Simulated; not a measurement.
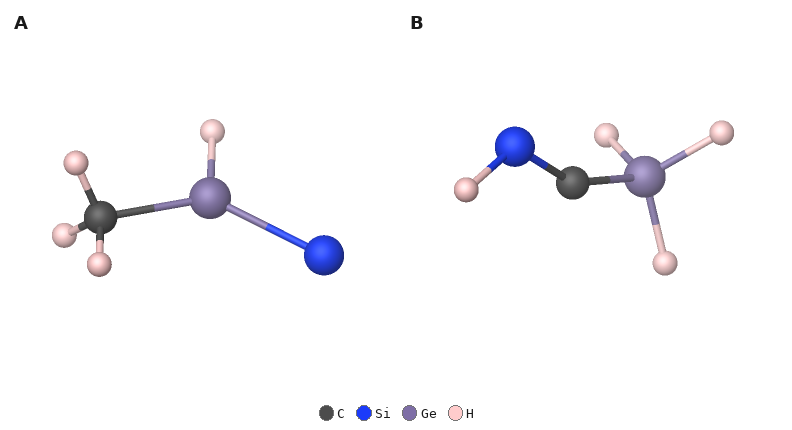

2 stationary structures of one formula. Geometries: PBE0-D4/def2-TZVP. Electronic energies: RHF-CCSD(T) (frozen core)/def2-TZVPP, without zero-point energy. No frequency run is at hand to confirm each as a minimum. Each is one conformer, not always the lowest.

Which structure is the most stable?

A is lowest (Cs); B lies 36.0 kcal/mol above it.

Give E(B) − E(A) in kcal/mol at these levels too: B3LYP-D4/def2-TZVPP; RHF-CCSD(T) (frozen core)/def2-TZVPP; PBE-D4/def2-TZVPP; PBE0-D4/def2-TZVPP; PBE0-D4/def2-TZVP; r2SCAN-D4/def2-TZVPP; ωB97M-V/def2-TZVPP.

| level | E(B) − E(A) (kcal/mol) |
| --- | --- |
| B3LYP-D4/def2-TZVPP | +41.9 |
| RHF-CCSD(T) (frozen core)/def2-TZVPP | +36.0 |
| PBE-D4/def2-TZVPP | +41.1 |
| PBE0-D4/def2-TZVPP | +44.9 |
| PBE0-D4/def2-TZVP | +44.6 |
| r2SCAN-D4/def2-TZVPP | +38.6 |
| ωB97M-V/def2-TZVPP | +43.7 |

Cost: 14 timed runs behind this (inputs of 7 atoms) took 2 to 96 s of wall time each (median 6.1 s), on 2 threads of Arm Neoverse V1. The hosts were shared, and the program was a development build.
